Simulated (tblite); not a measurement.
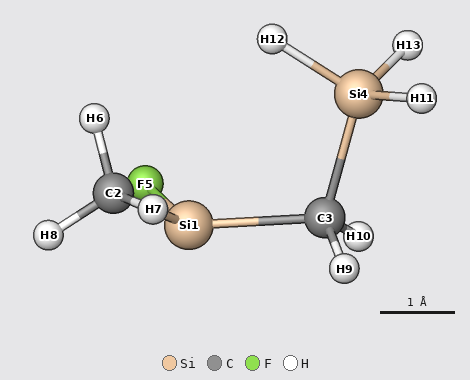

The starting structure (ball-and-stick view, seen at a tilt; atoms are numbered from 1 in the order of the input). Bond lengths as drawn: C–H 1.02 to 1.06 Å, C–Si 1.81 to 1.85 Å, F–Si 1.68 Å and H–Si 1.41 to 1.43 Å.

# C₂H₈FSi₂: geometry relaxation (part 1 of 2)

The run: geometry relaxation of C₂H₈FSi₂, multiplicity 2. Method and program: GFN2-xTB geometry optimisation, gas phase (tblite 0.8.0).

**Log**
```
step      E/eV     max force
  0    -449.22231    2.757
  1    -449.54919    1.890
  2    -449.72605    1.246
  3    -449.78982    0.819
  4    -449.82828    0.375
  5    -449.84645    0.392
  6    -449.86683    0.423
  7    -449.88391    0.317
  8    -449.89820    0.327
  9    -449.90678    0.270
 10    -449.91419    0.208
 11    -449.92004    0.164
 12    -449.92344    0.137
 13    -449.92553    0.125
 14    -449.92724    0.120
 15    -449.92909    0.116
 16    -449.93089    0.103
 17    -449.93226    0.105
 18    -449.93319    0.083
 19    -449.93390    0.086
 20    -449.93454    0.086
 21    -449.93523    0.077
 22    -449.93599    0.074
 23    -449.93675    0.079
 24    -449.93739    0.073
 25    -449.93796    0.063
 26    -449.93861    0.092
 27    -449.93934    0.094
 28    -449.93994    0.070
 29    -449.94031    0.046
 30    -449.94055    0.044
 31    -449.94081    0.063
 32    -449.94110    0.055
 33    -449.94134    0.037
 34    -449.94150    0.044
 35    -449.94166    0.044
 36    -449.94192    0.056
 37    -449.94224    0.055
 38    -449.94248    0.032
 39    -449.94259    0.027
 40    -449.94266    0.025
 41    -449.94276    0.032
 42    -449.94294    0.048
 43    -449.94318    0.051
 44    -449.94344    0.049
 45    -449.94371    0.057
 46    -449.94411    0.063
 47    -449.94470    0.080
 48    -449.94540    0.068
 49    -449.94599    0.060
 50    -449.94642    0.062
 51    -449.94691    0.061
 52    -449.94785    0.095
 53    -449.94943    0.123
 54    -449.95102    0.119
 55    -449.95172    0.078
 56    -449.95172    0.106
 57    -449.95254    0.060
 58    -449.95284    0.050
 59    -449.95387    0.068
 60    -449.95454    0.067
 61    -449.95515    0.057
 62    -449.95568    0.067
 63    -449.95664    0.077
 64    -449.95860    0.099
 65    -449.96097    0.156
 66    -449.95800    0.263
 67    -449.96441    0.185
 68    -449.96478    0.097
 69    -449.96769    0.106
 70    -449.96992    0.152
 71    -449.97227    0.131
 72    -449.97626    0.120
 73    -449.97787    0.090
 74    -449.97857    0.103
 75    -449.97973    0.068
 76    -449.98007    0.051
 77    -449.98042    0.033
 78    -449.98063    0.035
 79    -449.98093    0.055
 80    -449.98129    0.058
 81    -449.98162    0.044
 82    -449.98186    0.036
 83    -449.98201    0.032
 84    -449.98212    0.032
 85    -449.98225    0.035
 86    -449.98244    0.048
 87    -449.98267    0.065
 88    -449.98289    0.061
 89    -449.98305    0.037
 90    -449.98319    0.037
 91    -449.98333    0.036
 92    -449.98347    0.035
 93    -449.98360    0.032
 94    -449.98372    0.034
 95    -449.98391    0.043
 96    -449.98426    0.065
 97    -449.98483    0.080
 98    -449.98549    0.073
 99    -449.98601    0.049
100    -449.98632    0.040
101    -449.98655    0.039
102    -449.98686    0.053
103    -449.98719    0.062
104    -449.98753    0.065
105    -449.98783    0.048
106    -449.98813    0.047
107    -449.98841    0.061
108    -449.98869    0.059
109    -449.98898    0.052
110    -449.98927    0.039
111    -449.98956    0.043
112    -449.98988    0.049
113    -449.99035    0.068
114    -449.99114    0.093
115    -449.99227    0.099
116    -449.99300    0.086
117    -449.99342    0.067
118    -449.99400    0.036
119    -449.99417    0.035
120    -449.99442    0.037
121    -449.99467    0.035
122    -449.99500    0.038
123    -449.99520    0.031
124    -449.99531    0.032
125    -449.99541    0.027
126    -449.99553    0.030
127    -449.99567    0.030
128    -449.99574    0.026
129    -449.99584    0.017
130    -449.99590    0.016
131    -449.99593    0.015
132    -449.99595    0.013
133    -449.99598    0.014
134    -449.99601    0.015
135    -449.99606    0.017
136    -449.99610    0.020
137    -449.99615    0.017
138    -449.99619    0.018
139    -449.99623    0.018
140    -449.99629    0.021
141    -449.99638    0.026
142    -449.99651    0.029
143    -449.99670    0.031
144    -449.99693    0.043
145    -449.99717    0.058
146    -449.99744    0.044
147    -449.99762    0.043
148    -449.99775    0.025
149    -449.99784    0.026
150    -449.99793    0.038
151    -449.99804    0.036
152    -449.99826    0.050
153    -449.99837    0.023
154    -449.99847    0.016
155    -449.99853    0.017
156    -449.99859    0.016
157    -449.99865    0.014
158    -449.99870    0.012
159    -449.99874    0.016
160    -449.99876    0.010
161    -449.99878    0.013
162    -449.99879    0.006
```

**Trajectory as extended XYZ (Å, eV, eV/Å), 28 frames, from step=0 to step=162**
```
13
Properties=species:S:1:pos:R:3:forces:R:3 step=0 energy=-449.22231
Si   -1.0673   -1.4724   -0.5448   -1.8090  -1.5620   0.6610
C    -1.0363   -0.4649   -2.0895   -0.0480  -0.7070   0.4240
C    -0.1063   -0.7965    0.8897   -0.8990   0.5690  -1.3690
Si    1.6247   -0.5740    0.4118    1.7640  -0.0910  -0.3970
F    -0.9688   -3.1386   -0.7687    0.4020   0.9420  -0.0270
H    -0.2663   -0.7829   -2.7178    1.2820  -0.3570  -1.1410
H    -0.9084    0.5430   -1.8477    0.1610   1.4680   0.2320
H    -1.9482   -0.6052   -2.5853   -1.1910   0.0200  -0.8760
H    -0.5277    0.1442    1.1345   -0.5140   0.8030   0.4120
H    -0.1923   -1.4338    1.6788   -0.3240  -1.5420   2.2620
H     2.0586    0.7222    0.7676    0.4020   1.1100   0.2710
H     1.7668   -0.7265   -1.0044    0.2400  -0.0370  -0.8000
H     2.4219   -1.5546    1.0673    0.5350  -0.6150   0.3480
13
Properties=species:S:1:pos:R:3:forces:R:3 step=6 energy=-449.86683
Si   -1.2620   -1.5038   -0.4922    0.2110  -0.0970  -0.0290
C    -1.0565   -0.4961   -2.0979   -0.1680  -0.1340   0.1480
C    -0.1422   -0.8164    0.8868   -0.0550  -0.0280  -0.2130
Si    1.6956   -0.5746    0.3958   -0.0430  -0.0700   0.0010
F    -0.8984   -3.0919   -0.7853    0.0670   0.4170   0.0250
H    -0.2341   -0.7953   -2.7428    0.0050  -0.2010   0.1450
H    -0.9095    0.5484   -1.8519   -0.0120   0.0940   0.0490
H    -1.9731   -0.5737   -2.6643   -0.0970   0.0660  -0.3030
H    -0.5565    0.1505    1.1685    0.0100   0.0060   0.0810
H    -0.2105   -1.4501    1.7652    0.0030  -0.0380   0.0940
H     2.1007    0.7936    0.7835   -0.0050  -0.2470  -0.0630
H     1.8127   -0.7251   -1.0670    0.1180   0.0470   0.1980
H     2.4843   -1.6055    1.0930   -0.0350   0.1850  -0.1330
13
Properties=species:S:1:pos:R:3:forces:R:3 step=12 energy=-449.92344
Si   -1.2964   -1.4813   -0.4831   -0.0050   0.0550  -0.0390
C    -1.1062   -0.5016   -2.1051    0.0200  -0.0010   0.0510
C    -0.1579   -0.8217    0.8895    0.0070   0.0290   0.0210
Si    1.6800   -0.5920    0.3950   -0.0530  -0.0160   0.0120
F    -0.8320   -3.0204   -0.7979    0.0730   0.0040  -0.0240
H    -0.2493   -0.8627   -2.6764   -0.0910   0.0040   0.0820
H    -0.9246    0.5405   -1.8490   -0.0370  -0.0350  -0.1270
H    -1.9798   -0.5464   -2.7523    0.0790  -0.0140   0.0930
H    -0.5549    0.1470    1.1927    0.0230   0.0210   0.0440
H    -0.2123   -1.4550    1.7774   -0.0280  -0.0020  -0.1140
H     2.1131    0.7526    0.7767   -0.0080   0.0570   0.0460
H     1.8654   -0.7143   -1.0489   -0.0040  -0.0250  -0.0810
H     2.5056   -1.5847    1.0728    0.0230  -0.0780   0.0370
13
Properties=species:S:1:pos:R:3:forces:R:3 step=18 energy=-449.93319
Si   -1.3023   -1.4701   -0.4769   -0.0300   0.0640  -0.0050
C    -1.1153   -0.4993   -2.0950    0.0060   0.0280  -0.0720
C    -0.1613   -0.8075    0.8856    0.0490  -0.0070   0.0520
Si    1.6814   -0.5986    0.3923   -0.0200   0.0070   0.0080
F    -0.7905   -2.9917   -0.8084    0.0390   0.0040  -0.0050
H    -0.2610   -0.8876   -2.6449    0.0170   0.0170  -0.0270
H    -0.9348    0.5507   -1.8851    0.0130  -0.0040   0.0050
H    -1.9786   -0.5557   -2.7485   -0.0520  -0.0630   0.0100
H    -0.5471    0.1573    1.2157    0.0140  -0.0200   0.0010
H    -0.2240   -1.4671    1.7507    0.0200   0.0070   0.0160
H     2.1069    0.7486    0.7888   -0.0040  -0.0140   0.0060
H     1.8718   -0.7207   -1.0562   -0.0130  -0.0100   0.0220
H     2.5053   -1.5985    1.0733   -0.0410  -0.0080  -0.0120
13
Properties=species:S:1:pos:R:3:forces:R:3 step=24 energy=-449.93739
Si   -1.2996   -1.4463   -0.4774    0.0370  -0.0440   0.0460
C    -1.1193   -0.4966   -2.1073    0.0010  -0.0160   0.0130
C    -0.1579   -0.8054    0.8950   -0.0070   0.0220   0.0100
Si    1.6783   -0.6004    0.3948    0.0360  -0.0060  -0.0020
F    -0.7570   -2.9586   -0.8124   -0.0020   0.0010   0.0030
H    -0.2626   -0.8877   -2.6505   -0.0090  -0.0030  -0.0610
H    -0.9398    0.5555   -1.9116   -0.0530   0.0260  -0.0370
H    -1.9942   -0.5858   -2.7419    0.0180   0.0290  -0.0420
H    -0.5359    0.1576    1.2340   -0.0160   0.0150   0.0340
H    -0.2192   -1.4740    1.7520   -0.0040  -0.0070   0.0240
H     2.1042    0.7447    0.7995    0.0110  -0.0290  -0.0110
H     1.8668   -0.7285   -1.0535   -0.0080   0.0150   0.0230
H     2.4869   -1.6146    1.0707   -0.0040  -0.0030   0.0000
13
Properties=species:S:1:pos:R:3:forces:R:3 step=30 energy=-449.94055
Si   -1.2844   -1.4327   -0.4733    0.0180  -0.0100  -0.0370
C    -1.1233   -0.4978   -2.1196   -0.0200  -0.0010  -0.0070
C    -0.1541   -0.7977    0.9135   -0.0320  -0.0030  -0.0310
Si    1.6793   -0.6057    0.4017    0.0130  -0.0020   0.0130
F    -0.7285   -2.9395   -0.8134   -0.0030   0.0060   0.0170
H    -0.2716   -0.8839   -2.6762    0.0050   0.0140   0.0180
H    -0.9652    0.5621   -1.9459    0.0010   0.0000  -0.0010
H    -1.9999   -0.6023   -2.7503   -0.0250  -0.0150  -0.0010
H    -0.5326    0.1620    1.2626    0.0010  -0.0050   0.0120
H    -0.2152   -1.4773    1.7629   -0.0170   0.0120  -0.0020
H     2.1122    0.7346    0.8051    0.0380   0.0090   0.0080
H     1.8598   -0.7286   -1.0467   -0.0040   0.0080   0.0000
H     2.4741   -1.6330    1.0710    0.0250  -0.0120   0.0090
13
Properties=species:S:1:pos:R:3:forces:R:3 step=36 energy=-449.94192
Si   -1.2776   -1.4285   -0.4791   -0.0310   0.0410   0.0030
C    -1.1326   -0.4980   -2.1293    0.0080   0.0090  -0.0080
C    -0.1564   -0.7936    0.9146    0.0500   0.0020   0.0260
Si    1.6846   -0.6083    0.4118   -0.0280  -0.0010   0.0120
F    -0.7139   -2.9325   -0.8078    0.0130  -0.0320  -0.0070
H    -0.2752   -0.8766   -2.6830   -0.0150   0.0040  -0.0010
H    -0.9815    0.5644   -1.9621   -0.0230  -0.0140   0.0060
H    -2.0108   -0.6150   -2.7572    0.0180  -0.0110   0.0150
H    -0.5326    0.1631    1.2750    0.0010   0.0020  -0.0380
H    -0.2232   -1.4762    1.7624   -0.0040   0.0000  -0.0290
H     2.1354    0.7284    0.8118    0.0130  -0.0110   0.0190
H     1.8555   -0.7241   -1.0390    0.0030   0.0010   0.0040
H     2.4790   -1.6432    1.0733   -0.0040   0.0090  -0.0020
13
Properties=species:S:1:pos:R:3:forces:R:3 step=42 energy=-449.94294
Si   -1.2739   -1.4215   -0.4822    0.0160  -0.0420   0.0170
C    -1.1378   -0.4976   -2.1352   -0.0130  -0.0150   0.0100
C    -0.1518   -0.7897    0.9136   -0.0280   0.0050  -0.0200
Si    1.6883   -0.6093    0.4203    0.0320   0.0010  -0.0150
F    -0.7046   -2.9283   -0.8040   -0.0160   0.0260  -0.0040
H    -0.2797   -0.8690   -2.6910    0.0140   0.0130   0.0010
H    -1.0049    0.5670   -1.9718   -0.0010   0.0080  -0.0050
H    -2.0164   -0.6323   -2.7569   -0.0180  -0.0030  -0.0210
H    -0.5299    0.1672    1.2694    0.0050   0.0180  -0.0040
H    -0.2295   -1.4758    1.7559    0.0100  -0.0010   0.0220
H     2.1579    0.7186    0.8290   -0.0090  -0.0090   0.0140
H     1.8532   -0.7200   -1.0316    0.0140   0.0070   0.0030
H     2.4798   -1.6493    1.0760   -0.0050  -0.0080   0.0020
13
Properties=species:S:1:pos:R:3:forces:R:3 step=48 energy=-449.94540
Si   -1.2682   -1.4218   -0.4845   -0.0230   0.0580  -0.0250
C    -1.1678   -0.5045   -2.1466    0.0090   0.0190  -0.0100
C    -0.1425   -0.7759    0.9006    0.0430   0.0040   0.0300
Si    1.7108   -0.6179    0.4316   -0.0520  -0.0130   0.0420
F    -0.6930   -2.9204   -0.8120    0.0210  -0.0620  -0.0160
H    -0.2877   -0.8363   -2.6963   -0.0220   0.0080   0.0260
H    -1.0844    0.5676   -1.9924   -0.0120  -0.0250   0.0010
H    -2.0354   -0.6821   -2.7763    0.0290  -0.0130   0.0380
H    -0.5129    0.1914    1.2385    0.0050  -0.0040  -0.0150
H    -0.2263   -1.4453    1.7581   -0.0070   0.0310  -0.0240
H     2.2023    0.6796    0.9053   -0.0130   0.0190  -0.0290
H     1.8808   -0.6962   -1.0215    0.0290   0.0190   0.0160
H     2.4748   -1.6784    1.0869   -0.0080  -0.0410  -0.0330
13
Properties=species:S:1:pos:R:3:forces:R:3 step=54 energy=-449.95102
Si   -1.2445   -1.4155   -0.4958    0.0450  -0.0820   0.0450
C    -1.2302   -0.5135   -2.1651    0.0250  -0.0240   0.0140
C    -0.1120   -0.7361    0.8704   -0.0530   0.0100   0.0070
Si    1.7552   -0.6444    0.4819    0.0880  -0.0130  -0.0790
F    -0.6657   -2.9154   -0.8425   -0.0060   0.0930   0.0310
H    -0.3100   -0.7457   -2.6978    0.0150   0.0230  -0.0030
H    -1.2924    0.5625   -2.0417    0.0090   0.0020   0.0220
H    -2.0606   -0.8247   -2.7898   -0.0140  -0.0070  -0.0360
H    -0.4638    0.2581    1.1436   -0.0230   0.0090  -0.0040
H    -0.2275   -1.3498    1.7624   -0.0730  -0.0160   0.0380
H     2.2823    0.5964    1.0612    0.0040  -0.0190  -0.0020
H     1.9807   -0.6148   -0.9660    0.0070   0.0110   0.0040
H     2.4390   -1.7972    1.0707   -0.0230   0.0130  -0.0350
13
Properties=species:S:1:pos:R:3:forces:R:3 step=60 energy=-449.95454
Si   -1.2340   -1.4142   -0.4936   -0.0120  -0.0250   0.0110
C    -1.2499   -0.5217   -2.1685    0.0000   0.0400  -0.0090
C    -0.1048   -0.7214    0.8680   -0.0520   0.0080  -0.0100
Si    1.7707   -0.6549    0.4865   -0.0080  -0.0120   0.0020
F    -0.6436   -2.9037   -0.8462    0.0300   0.0050   0.0210
H    -0.3148   -0.7108   -2.6935   -0.0050   0.0090  -0.0020
H    -1.3594    0.5530   -2.0488   -0.0020  -0.0590   0.0040
H    -2.0627   -0.8722   -2.8002    0.0580   0.0190   0.0270
H    -0.4534    0.2821    1.1128    0.0150   0.0020  -0.0030
H    -0.2508   -1.3153    1.7715    0.0210   0.0260  -0.0120
H     2.3104    0.5599    1.1100    0.0040  -0.0330  -0.0090
H     2.0207   -0.5824   -0.9568   -0.0290   0.0030   0.0210
H     2.4221   -1.8386    1.0502   -0.0200   0.0180  -0.0420
13
Properties=species:S:1:pos:R:3:forces:R:3 step=66 energy=-449.95800
Si   -1.2096   -1.4439   -0.4844    0.0930  -0.0400  -0.0700
C    -1.2827   -0.5441   -2.1545    0.0350  -0.1880   0.0820
C    -0.1175   -0.6408    0.8394    0.1760  -0.0110  -0.1290
Si    1.7599   -0.7047    0.4887    0.1350   0.1650   0.0860
F    -0.4961   -2.8883   -0.8208   -0.0570   0.1140   0.0330
H    -0.3193   -0.5440   -2.6578    0.0840  -0.0170   0.0720
H    -1.6085    0.4765   -2.0402   -0.0380   0.2510   0.0490
H    -1.9879   -1.0395   -2.8043   -0.1410  -0.0910  -0.2030
H    -0.3952    0.3997    0.9738   -0.1610   0.1190  -0.0600
H    -0.3022   -1.1213    1.7933    0.0090  -0.0940   0.1810
H     2.3978    0.3508    1.2883   -0.0390  -0.0250   0.0180
H     2.1113   -0.4461   -0.9058   -0.1220   0.0270  -0.1130
H     2.3006   -1.9943    0.8757    0.0260  -0.2100   0.0550
13
Properties=species:S:1:pos:R:3:forces:R:3 step=72 energy=-449.97626
Si   -1.1889   -1.4457   -0.4867    0.0910   0.0100   0.0780
C    -1.3194   -0.5624   -2.1616    0.0050   0.0440  -0.0120
C    -0.0975   -0.5981    0.8210   -0.0290   0.0000   0.0190
Si    1.7823   -0.7163    0.5048    0.0740  -0.0580   0.0230
F    -0.4289   -2.8666   -0.8073   -0.0470   0.0550  -0.0130
H    -0.3385   -0.4740   -2.6272   -0.0040  -0.0450   0.0250
H    -1.7232    0.4401   -2.0509   -0.0060  -0.0420   0.0070
H    -1.9657   -1.1092   -2.8422    0.0260   0.0160  -0.0120
H    -0.3855    0.4514    0.9051   -0.0240  -0.0610  -0.0450
H    -0.2917   -1.0397    1.8001   -0.0150   0.0210  -0.0320
H     2.4498    0.2352    1.3987   -0.0010   0.0390  -0.0190
H     2.1058   -0.3916   -0.8877   -0.0400   0.0340   0.0150
H     2.2519   -2.0633    0.8253   -0.0310  -0.0120  -0.0360
```

The GFN2-xTB geometry optimisation behind this (13 atoms in its input) took 3.1 s (wall time) on one thread of Arm Neoverse V1. The host was shared with other jobs, which can slow a run.
